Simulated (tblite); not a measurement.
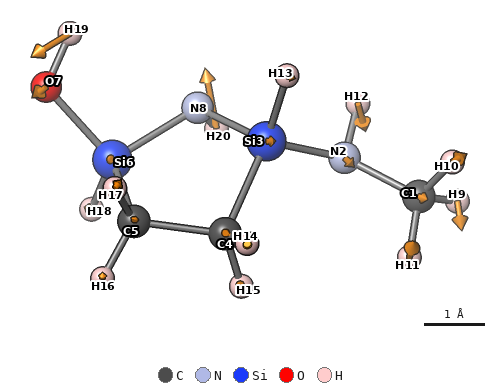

This is a relaxation of C3H12N2OSi2. The starting structure is drawn; orange arrows show the displacements, at their true length. The two geometries are superimposed by the best rigid fit.

The picture is a ball-and-stick view, seen from a free direction.

All numbers below come from GFN2-xTB geometry optimisation, gas phase (tblite 0.8.0). 

### Describe the change and its energy.

H20 moves most after the best rigid fit: 1.08 Å. By element the largest moves are H 1.08 Å, O 0.39 Å, N 0.25 Å, C 0.22 Å, Si 0.19 Å. Among the contacts that change: N2–Si3 1.690 → 1.721 Å, Si3–N8 1.700 → 1.729 Å, C5–Si6 1.871 → 1.898 Å, O7–H19 0.979 → 0.954 Å. Bond angles that change, for instance: Si3–N8–H20 105.3° → 121.8°, Si6–N8–H20 106.6° → 121.1°, Si3–N8–Si6 104.2° → 116.5°. Among other motions, torsion angles change about Si6–O7 by about 55°. After 118 geometry steps the energy has fallen by 64.8 kJ/mol.

Cost: the GFN2-xTB geometry optimisation behind this (20 atoms in its input) needed 1.8 s on one thread of Arm Neoverse N1, with a peak memory of 0.18 GiB. The host was shared, so the time is rough.
